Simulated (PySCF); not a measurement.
Input file:

```
{"job": {"kind": "uv", "xc": "CAM-B3LYP", "basis": "def2-SVPD", "nstates": 8, "ntriplets": 3}, "charge": 0, "multiplicity": 1}
C     -2.702068    -1.283613     0.357588
Si    -2.127503     0.130646    -0.771134
C     -0.372168     0.595744    -0.311772
C      0.240667     1.785007    -0.026971
C      1.597698     1.496239     0.239096
C      1.732495     0.144872     0.098684
C      2.910517    -0.750335     0.253698
O      0.547865    -0.401913    -0.233550
H     -3.706397    -1.608139     0.101148
H     -2.044143    -2.144264     0.272318
H     -2.709365    -0.979881     1.401179
H     -2.176576    -0.304911    -2.174065
H     -2.957761     1.326107    -0.586890
H     -0.229904     2.746965    -0.009987
H      2.369406     2.191955     0.500939
H      3.123563    -1.267195    -0.681898
H      3.778807    -0.166358     0.544138
H      2.716108    -1.504610     1.015823
```

Command:

```sh
OMP_NUM_THREADS=1 python probes_run.py task.json out
```

Geometry: GFN2-xTB.

Method: PySCF, CAM-B3LYP/def2-SVPD, SCF density, gas phase.

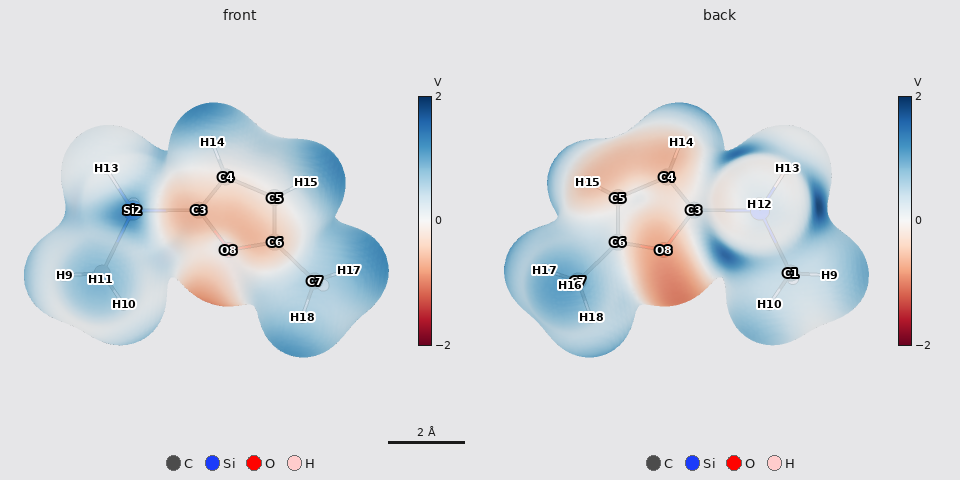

C₆H₁₀OSi. The molecular electrostatic potential painted on the density surface at 0.004 e/bohr³, seen from the front and from behind; the colour scale runs from red (negative) to blue (positive).

### Describe the electrostatic potential map.

The most negative region (about −1.0 V) lies over O8, the most positive (about +1.7 V) over Si2. O8 is a likely acceptor of a hydrogen bond.

### How polar is the molecule by this calculation?

Its dipole moment is 1.00 D.

The TDDFT CAM-B3LYP/def2-SVPD run behind this (18 atoms in its input) took 2.1 min (wall time) on one thread of Arm Neoverse N1, with a peak memory of 1.2 GiB. The host was shared with other jobs, which can slow a run.
